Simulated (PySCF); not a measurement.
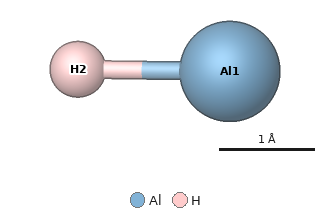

**Figure 1.** The structure as given in the input (ball-and-stick view, seen on its broad side; atoms are numbered from 1 in the order of the input). Sticks mark near contacts.

## AlH: energy and gradient calculation

AlH, computed with mPW1K/ma-def2-SVP, RKS, sfX2C (PySCF 2.14.0).

The geometry comes from this level: GFN2-xTB. Figures and captions count atoms from 1; the log counts them from 0 in places.

What the program printed:
```
converged SCF energy = -243.295640654964
E = -243.2956406550 Eh
--------------- DFsfX2C1eRKS gradients ---------------
         x                y                z
0 Al    -0.0000000000     0.0000000000     0.0101797395
1 H     0.0000000000    -0.0000000000    -0.0101798163
----------------------------------------------
```

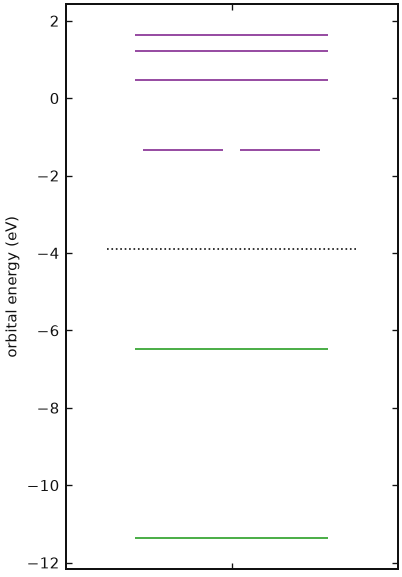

**Figure 2.** Orbital energies near the frontier; the dotted line parts filled from empty levels, and levels within 0.02 eV of each other stand side by side. Highest filled −6.47 eV, lowest empty −1.33 eV, 5.14 eV apart.

This output came from the following input.

Input file (calc.py):
```python
# AlH
from pyscf import gto, dft

mol = gto.M(
    atom='input.xyz',
    max_memory=1860,
    verbose=3,
    charge=0,
    basis='ma-def2-svp',
    cart=True,
)

calc0 = dft.RKS(mol, xc='mpw1k')
calc0 = calc0.x2c()
calc0 = calc0.density_fit(auxbasis='cc-pvtz-jkfit')
calc0.level_shift = 0.2
calc0.kernel()

e_final = calc0.e_tot
print('E = %.10f Eh' % e_final)
grad = calc0.nuc_grad_method().kernel()
```

File input.xyz:
```
2
AlH
Al     0.000000     0.000000     0.000000
H      0.000000     0.000000     1.613470
```

Launched with:
```bash
OMP_NUM_THREADS=1 python calc.py
```

Key numbers:

| quantity | value |
| --- | --- |
| outcome | converged |
| total energy | −243.295641 hartree |
| basis functions | 25 |
| largest force | 0.523 eV/Å |
| HOMO | −6.47 eV |
| LUMO | −1.33 eV |
| dipole moment | 0.23 D |
| hardware | 1 thread of Arm Neoverse V1, 24 GiB of memory available, shared host |
| wall time | 1.3 s |
| peak memory | 0.2 GiB |

Notes:

Settings noted for this run: tied set to false; shift set to 0.2; cart set to true.
